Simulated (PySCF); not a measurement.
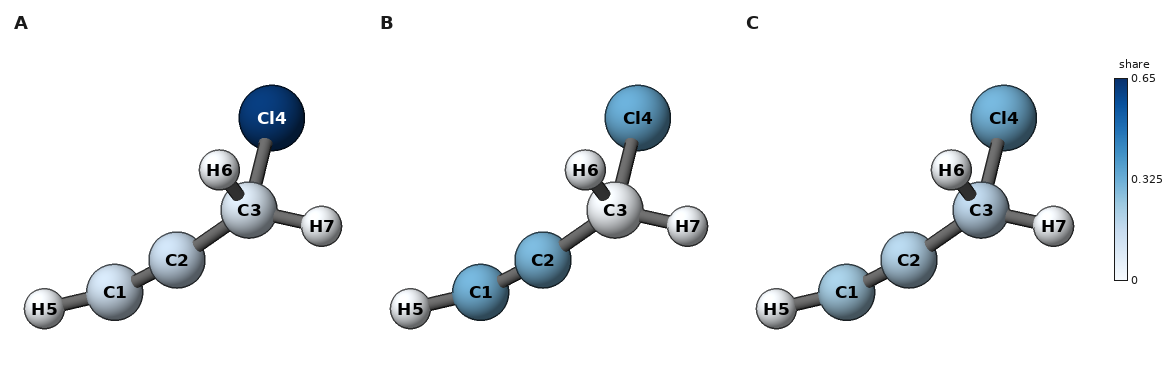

Each panel colours the atoms by their Löwdin share in one orbital (up to four of the largest shares; other atoms are shown as zero). Geometry: a frame of a GFN2-xTB molecular-dynamics simulation, not a minimum. Computed with PBE0/def2-SVPD (PySCF 2.14.0).

**The panels show the HOMO−2, HOMO, LUMO, in some order. Which is which?**

A: HOMO−2, −8.79 eV; Cl4 0.62, C2 0.14, C1 0.12, C3 0.08
B: HOMO, −8.04 eV; Cl4 0.33, C1 0.31, C2 0.30
C: LUMO, −0.70 eV; Cl4 0.31, C1 0.23, C2 0.20, C3 0.18

Cost: the TDDFT PBE0/def2-SVPD run behind this (7 atoms in its input) took 18 s of wall time on one thread (processor not recorded).
